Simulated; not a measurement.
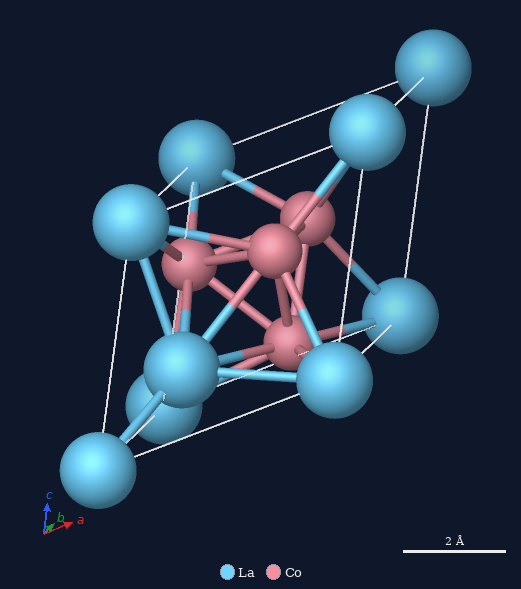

Ball-and-stick drawing of the structure, looking slightly off an axis. Atoms at the boundary of the simulation cell (the box) are drawn once for each face, edge or corner they touch.

```
CELL_PARAMETERS angstrom
0.00000 3.59346 3.59346
3.59346 0.00000 3.59346
3.59346 3.59346 0.00000
ATOMIC_POSITIONS crystal
La 0.00000 0.00000 0.00000
La 0.25000 0.25000 0.25000
Co 0.62500 0.62500 0.62500
Co 0.12500 0.62500 0.62500
Co 0.62500 0.62500 0.12500
Co 0.62500 0.12500 0.62500
```

The calculation used DFT, PAW plane waves, r2SCAN, with a cutoff energy of 500 eV, the zone sampled with 8×8×8 points, Fermi-Dirac smearing of 0.026 eV, no spin polarisation (a spin-restricted run, not always the ground state).

What are the atomic charges by Bader's partition?

La +1.05 e; Co -0.53 e.

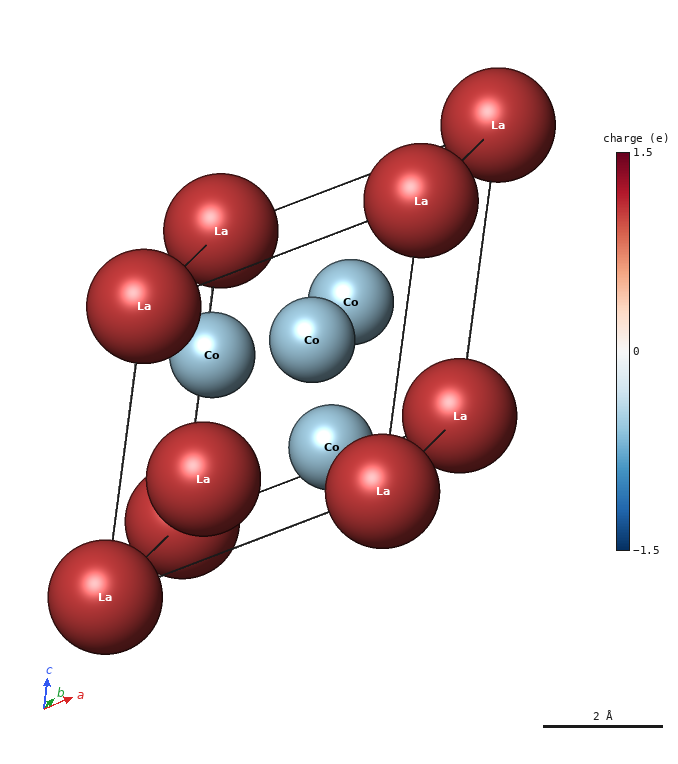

The atoms coloured by those charges.

The geometry is that of a generated cell, made by putting these elements into a known structure type (the compound may or may not exist in this form), without relaxation. It went into a calculation with the program.

Cost: the run behind this (6 atoms in its input) took 78 s of wall time on one thread (processor not recorded). Launch command: `dft run input.yaml --threads 1 --pin off --max-ram 2560MiB --backend cpu --events-out ev --progress --plain --runs-dir out`. The program was a development build.
